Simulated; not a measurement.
# Band structure of 2H-WSSe monolayer

2H-WSSe monolayer, with a = 3.218 Å in the plane. These bands were computed with PBE (a plane-wave cutoff of 420 eV and 18 × 18 × 1 k-points). Zero is the top of the valence band.

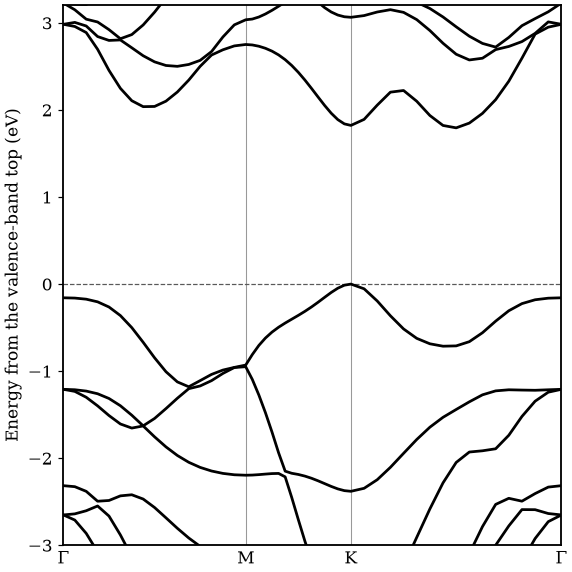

Along this path the valence-band top lies at K and the conduction-band bottom between Γ and K (about 50 % of the way from Γ). That makes an indirect gap of 1.79 eV. Vertical transitions start at 1.82 eV, at K. Gaps from PBE tend to fall short of measured ones, often by a third or more. Spin–orbit coupling is left out.

Cost of the run (SCF, bands and DOS, PBE-D4, WSeS, 3 atoms, k-mesh 18×18×1, cutoff 420 eV): 21 s of wall time on 2 threads of Intel Xeon 6975P-C (Granite Rapids), shared host.
